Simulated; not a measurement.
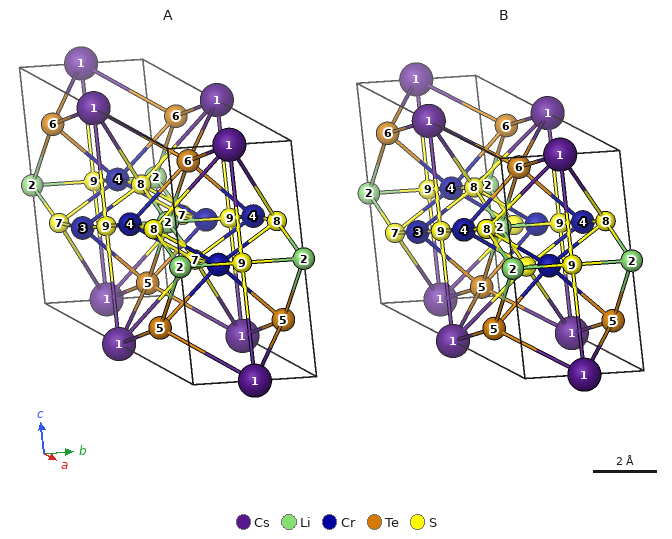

Two geometries of a crystal of CsLiCr2Te2S3 (a generated structure, set up in C2/m), drawn at one scale. One is the start of a relaxation, the other its converged end. Style: ball-and-stick. Shown: the conventional cell (2 times the calculation's cell), slightly off an axis. Lengths and directions refer to the drawn axes.

Theory: Kohn-Sham DFT of a periodic cell, PBEsol with D3(BJ), built-in PAW. Set-up: plane-wave cutoff 420 eV; k-point mesh 5 × 5 × 3; occupations fermi-dirac; smearing width 0.05 eV; collinear spin; cell and atoms relaxed; force threshold 0.01 eV/Å; at most 40 steps.

Question: Which one is relaxed?

Answer: Structure B is the relaxed one. The run lets cell and atoms move. The largest moves relative to the cell, 0.15 Å, are those of S7 and S8. S8 goes roughly along +c. By element the largest moves are S 0.15 Å, Te 0.15 Å, Cr 0.03 Å. Li and Cs stay in place. Cell: a 14.579 → 14.159 Å (−2.9 %), b 4.209 → 4.057 Å (−3.6 %), c 7.709 → 7.198 Å (−6.6 %), β 109.0° → 108.8°. Volume −12.5 %. Among the contacts that change: Cs1–S7 3.837 → 3.551 Å, Cs1–Te5 4.080 → 3.801 Å, Cs1–S9 3.855 → 3.599 Å, Te5–Te6 3.389 → 3.195 Å. Among the angles between lasting bonds that change: Li2–S7–Cr3 157.7° → 151.0°, S7–Cr3–S9 174.6° → 179.9°, Cs1–S7–Cr3 116.3° → 121.4°. The space group stays C2/m (No. 12). The energy falls by 41.7 meV per atom in 7 accepted moves (8 points after the start). Largest force component: 0.26 eV/Å at the start, 0.0076 eV/Å at the end. Pressure: −4.45 GPa at the start and −0.01 GPa at the end. At 1 point the geometry stayed and the basis and grid were re-selected for the new cell (energy shift of 0.3 meV per atom at most each time). The run may lie on a higher electronic state than the lowest, so the end point isn't shown to be the ground-state structure.

Limits of the set-up: only the magnetic order of this start and cell was tried (total moment 5.4 μB per cell).

Time and hardware: the PBEsol+D3(BJ) cell relaxation behind this (9 atoms in its input) took 61 s of wall time on 8 threads of Arm Neoverse V2, with a peak memory of 1.4 GiB. Command: `dft run input.yaml --threads 8 --pin off --max-ram 20480MiB --backend cpu --events-out ev --progress --plain --runs-dir out`. The host was shared, and the program was a development build.
